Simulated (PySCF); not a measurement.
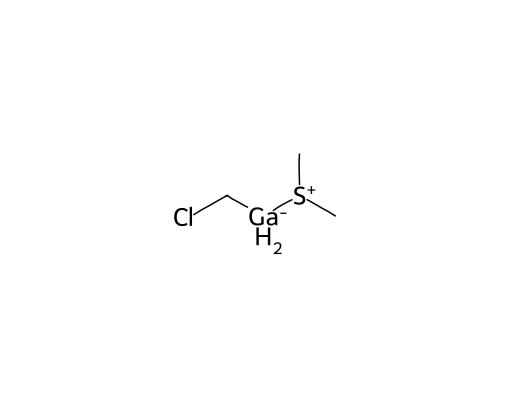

Figure made from data computed with PySCF.

A structural formula.

Q: Write the SMILES.

A: C[S+](C)[GaH2-][CH2]Cl

Q: Give the formula, hydrogens included.

A: C3H10ClGaS.

Q: An optimisation with PBE0-D3(BJ)/def2-SVP gave a structure of which point group?

A: C1. Other conformers may differ.

Run time: the PBE0-D3(BJ)/def2-SVP geometry optimisation behind this (16 atoms in its input) took 86 s (wall time) on one thread (processor not recorded).
